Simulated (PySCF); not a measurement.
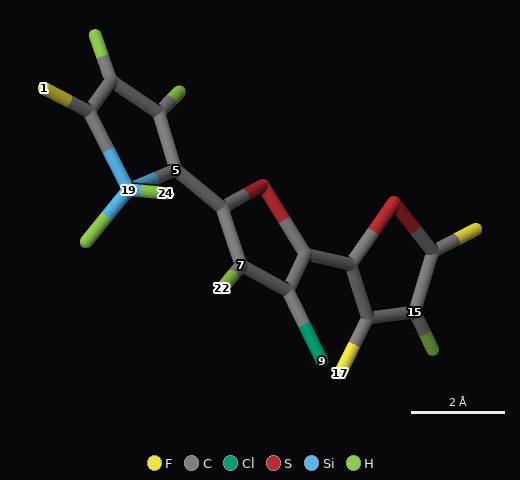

*The input geometry (stick view, seen at a tilt; atoms are numbered from 1 in the order of the input).*

**C12H6ClF3S2Si: NMR shielding calculation**

System: C12H6ClF3S2Si, SMILES FC1=CC=C(c2cc(Cl)c(-c3sc(F)cc3F)s2)[SiH2]1.
Method: GIAO KT3/6-31G* NMR shielding, non-relativistic, gas phase (PySCF 2.14.0).

The geometry comes from this level: GFN2-xTB. Figures and captions count atoms from 1; the log counts them from 0 in places.

### The input
```
{"job": {"xc": "KT3", "basis": "6-31G*", "kind": "nmr", "pop": false}, "charge": 0, "multiplicity": 1}
F     -6.174744     1.262167     0.301023
C     -4.839485     1.105682     0.260696
C     -4.002921     2.135135     0.054340
C     -2.607431     1.777775     0.043117
C     -2.298540     0.470349     0.238293
C     -0.978163    -0.052350     0.257778
C     -0.606563    -1.360186     0.453149
C      0.782207    -1.560882     0.420438
Cl     1.488743    -3.093381     0.725517
C      1.505707    -0.410886     0.187744
C      2.922520    -0.219285     0.086137
S      3.656002     1.252100     0.676900
C      5.218157     0.691343     0.195284
F      6.285964     1.454351     0.403651
C      5.206137    -0.534574    -0.383200
C      3.888950    -1.037686    -0.442925
F      3.623905    -2.206119    -1.036186
S      0.432857     0.949852     0.025979
Si    -3.897282    -0.527893     0.478194
H     -4.318829     3.155797    -0.094049
H     -1.856167     2.538526    -0.115773
H     -1.311731    -2.152085     0.624675
H      6.067754    -1.053913    -0.757104
H     -4.038737    -1.082191     1.821272
H     -4.159245    -1.477502    -0.598949
```

The first line tells a small driver script what to run in PySCF; the rest is the geometry in Å.

Launch command:
```bash
OMP_NUM_THREADS=1 python <driver script> task.json out
```

### Output
```
coarse grid: 26512 points
cycle   1  E = -2328.6168292928  dE =  3.464e+00  |g| = 1.048e+00  |ddm| = 6.053e+00
cycle   2  E = -2328.1210258194  dE =  4.958e-01  |g| = 1.869e+00  |ddm| = 2.955e+00
cycle   3  E = -2328.7968589290  dE = -6.758e-01  |g| = 3.543e-01  |ddm| = 2.312e+00
cycle   4  E = -2328.8275630652  dE = -3.070e-02  |g| = 1.651e-01  |ddm| = 6.685e-01
cycle   5  E = -2328.8342649538  dE = -6.702e-03  |g| = 6.665e-02  |ddm| = 2.655e-01
cycle   6  E = -2328.8352294686  dE = -9.645e-04  |g| = 2.945e-02  |ddm| = 1.051e-01
cycle   7  E = -2328.8354560388  dE = -2.266e-04  |g| = 1.078e-02  |ddm| = 4.733e-02
cycle   8  E = -2328.8354844003  dE = -2.836e-05  |g| = 4.705e-03  |ddm| = 1.868e-02
cycle   9  E = -2328.8354902282  dE = -5.828e-06  |g| = 1.615e-03  |ddm| = 7.698e-03
final grid: 248704 points
cycle  10  E = -2328.5297013192  dE = -1.568e-04  |g| = 2.669e-02  |ddm| = 9.039e-02
cycle  11  E = -2328.5290449960  dE =  6.563e-04  |g| = 5.790e-02  |ddm| = 9.698e-02
cycle  12  E = -2328.5297819600  dE = -7.370e-04  |g| = 1.426e-02  |ddm| = 8.323e-02
cycle  13  E = -2328.5298491689  dE = -6.721e-05  |g| = 2.121e-03  |ddm| = 2.086e-02
cycle  14  E = -2328.5298501709  dE = -1.002e-06  |g| = 9.116e-04  |ddm| = 3.400e-03
cycle  15  E = -2328.5298503965  dE = -2.255e-07  |g| = 2.384e-04  |ddm| = 1.325e-03
cycle  16  E = -2328.5298504128  dE = -1.637e-08  |g| = 8.956e-05  |ddm| = 4.407e-04
cycle  17  E = -2328.5298504149  dE = -2.026e-09  |g| = 3.671e-05  |ddm| = 1.550e-04
cycle  18  E = -2328.5298504152  dE = -3.693e-10  |g| = 1.306e-05  |ddm| = 6.195e-05
```

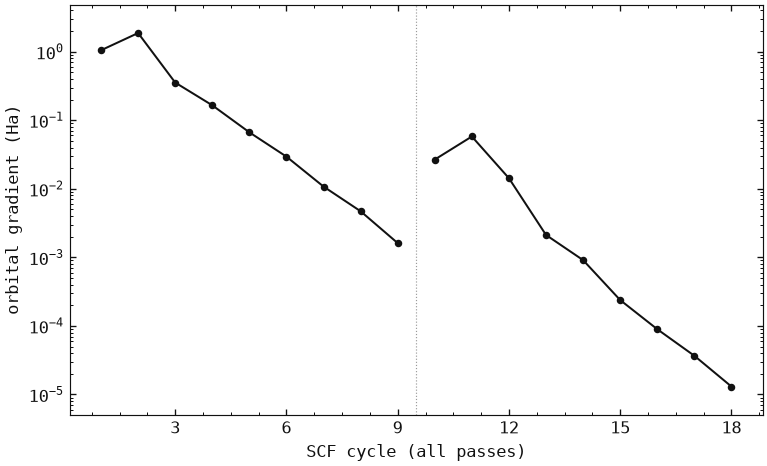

*Convergence of the self-consistent field: orbital gradient against the SCF cycle. The dotted line marks the change from a coarse to the final integration grid.*

The first 9 cycles use a coarse grid, the final grid takes over at cycle 10, and the field converges after 18 cycles in all.

```
converged SCF energy = -2328.5298504152

GIAO shielding tensors (ppm)
atom      isotropic    diamagn.    paramagn.     s11        s22        s33       span
  0 F      276.430     461.024    -184.593    171.245    220.461    437.585    266.340
  1 C       35.676     267.880    -232.204    -25.059     60.922     71.164     96.223
  2 C       81.295     252.935    -171.640      1.696     93.074    149.115    147.419
  3 C       72.811     263.609    -190.797     -2.866     73.278    148.022    150.888
  4 C       83.741     253.586    -169.846     18.907     79.010    153.304    134.397
  5 C       63.618     268.507    -204.889     17.252     39.711    133.889    116.637
  6 C       80.777     262.686    -181.910     31.749     80.602    129.979     98.230
  7 C       78.765     263.973    -185.208     32.524     87.871    115.902     83.378
  8 Cl     752.758    1148.538    -395.780    534.266    757.120    966.887    432.622
  9 C       79.495     270.413    -190.919     31.231     76.727    130.526     99.295
 10 C       95.964     263.300    -167.336     51.696    102.787    133.410     81.714
 11 S      399.085    1060.457    -661.372    302.359    412.809    482.086    179.727
 12 C       41.164     271.058    -229.894     -8.307     48.713     83.088     91.395
 13 F      289.615     461.832    -172.217    208.904    271.735    388.205    179.301
 14 C      104.290     259.803    -155.512     59.106     97.182    156.583     97.477
 15 C       58.162     249.405    -191.243     22.263     61.949     90.275     68.012
 16 F      280.732     480.369    -199.638    183.971    272.589    385.635    201.664
 17 S      363.500    1065.823    -702.322    248.691    414.869    426.941    178.250
 18 Si     450.211     885.013    -434.802    426.486    439.310    484.837     58.351
 19 H       26.698      26.138       0.560     25.386     25.604     29.103      3.717
 20 H       26.047      36.714     -10.666     22.903     24.735     30.504      7.601
 21 H       26.541      35.858      -9.317     21.925     26.805     30.894      8.969
 22 H       26.831      25.047       1.784     23.464     27.163     29.865      6.401
 23 H       27.701      30.493      -2.792     24.300     26.646     32.156      7.856
 24 H       27.702      31.069      -3.367     24.227     26.651     32.229      8.001
```

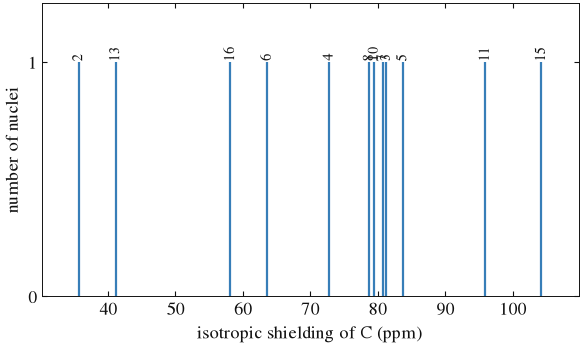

*Isotropic shieldings of the carbon nuclei in this fixed geometry, labelled by atom number; shielding grows to the right, so chemical shift grows to the left.*

The least shielded is C2 (35.7 ppm), the most shielded C15 (104.3 ppm).

### Results in brief

```tsv
quantity	value
outcome	converged
total energy	−2328.529850 hartree
HOMO	−4.63 eV
LUMO	−2.74 eV
dipole moment	0.62 D
isotropic shielding, F	276.4 to 289.6 ppm
isotropic shielding, C	35.7 to 104.3 ppm
isotropic shielding, Cl	752.8 ppm
isotropic shielding, S	363.5 to 399.1 ppm
isotropic shielding, Si	450.2 ppm
hardware	1 CPU thread, shared host
wall time	3.1 min
peak memory	1.5 GiB
```

Hardware used: one thread of Arm Neoverse V1. The machine was shared with other jobs.
